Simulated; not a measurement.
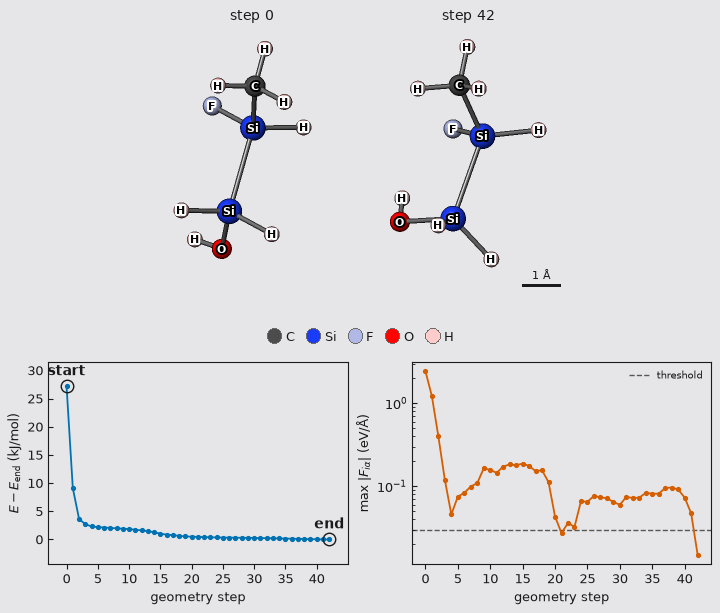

First and last geometry of a relaxation of CH7FOSi2 (coarse preliminary run), with the history of the run. The picture is a ball-and-stick view, seen from a free direction.

The start comes from a force field.

Level of theory: RKS PBE-D4/def2-SVP.

Input file:
```yaml
crystal:
  periodic: [false, false, false]
  atoms:
    - {symbol: C, position_ang: [-1.471300, -0.007600, -1.403800]}
    - {symbol: Si, position_ang: [-0.764100, -0.448200, 0.290200]}
    - {symbol: F, position_ang: [-1.598700, 0.302100, 1.390800]}
    - {symbol: Si, position_ang: [1.494000, 0.251500, 0.407300]}
    - {symbol: O, position_ang: [2.140200, 0.021900, 1.906200]}
    - {symbol: H, position_ang: [-2.484900, -0.309900, -1.449100]}
    - {symbol: H, position_ang: [-0.875500, -0.555500, -2.180400]}
    - {symbol: H, position_ang: [-1.408600, 1.061800, -1.567700]}
    - {symbol: H, position_ang: [-0.884400, -1.914300, 0.509500]}
    - {symbol: H, position_ang: [2.328700, -0.571700, -0.608300]}
    - {symbol: H, position_ang: [1.611000, 1.692900, 0.031600]}
    - {symbol: H, position_ang: [1.731600, 0.531900, 2.613100]}
basis:
  gaussian: {orbitals: def2-SVP}
hamiltonian: {xc: pbe, dispersion: d4}
relax: {f_tol: 0.03, max_steps: 200}
```

Command:
```bash
dft run in.yaml --threads 4 --pin off --events-out ev --progress --plain --max-ram 10444MiB
```

Question: Did the run converge, and what did it change?

Answer: It converged. The atom that moves furthest after the best rigid fit is H11 (1.36 Å). By element the largest moves are H 1.36 Å, O 1.30 Å, F 0.93 Å, Si 0.46 Å, C 0.36 Å. Near-neighbour distances that change, for instance: Si2–F3 1.572 → 1.670 Å, C1–H6 1.059 → 1.109 Å, Si4–O5 1.648 → 1.692 Å, Si4–H10 1.551 → 1.509 Å. Bond angles that change, for instance: Si2–Si4–O5 112.2° → 101.2°, F3–Si2–Si4 109.3° → 98.4°, Si4–Si2–H9 111.2° → 117.1°. Among other motions, groups turn about Si4–O5 by about 85°, Si2–Si4 by about 75°. After 42 geometry steps the energy has fallen by 27.2 kJ/mol. Largest force component: 2.5 eV/Å at the start, 0.015 eV/Å at the end. The forces were under the threshold at step 21 (counted from 0), but the run went on from there.

| step | E − E(0), kJ/mol | largest force component, eV/Å |
| --- | --- | --- |
| 0 | 0.00 | 2.4566 |
| 1 | -18.09 | 1.2186 |
| 2 | -23.55 | 0.4000 |
| 3 | -24.49 | 0.1198 |
| 4 | -24.88 | 0.0461 |
| 5 | -25.00 | 0.0752 |
| 6 | -25.07 | 0.0837 |
| 7 | -25.15 | 0.0995 |
| 8 | -25.22 | 0.1096 |
| 9 | -25.28 | 0.1647 |
| 10 | -25.35 | 0.1580 |
| 12 | -25.59 | 0.1732 |
| 13 | -25.72 | 0.1840 |
| 15 | -26.17 | 0.1885 |
| 17 | -26.44 | 0.1530 |
| 18 | -26.56 | 0.1563 |
| 20 | -26.69 | 0.0433 |
| 22 | -26.78 | 0.0364 |
| 23 | -26.81 | 0.0325 |
| 25 | -26.86 | 0.0652 |
| 27 | -26.89 | 0.0739 |
| 29 | -26.91 | 0.0650 |
| 30 | -26.93 | 0.0601 |
| 32 | -26.97 | 0.0725 |
| 34 | -27.01 | 0.0836 |
| 35 | -27.03 | 0.0817 |
| 37 | -27.09 | 0.0957 |
| 39 | -27.13 | 0.0918 |
| 40 | -27.16 | 0.0733 |
| 42 | -27.19 | 0.0150 |

Time and hardware: the run behind this (12 atoms in its input) needed 38 s on 4 threads of Intel Xeon Platinum 8488C. The host was shared with other jobs. The program was a development build.
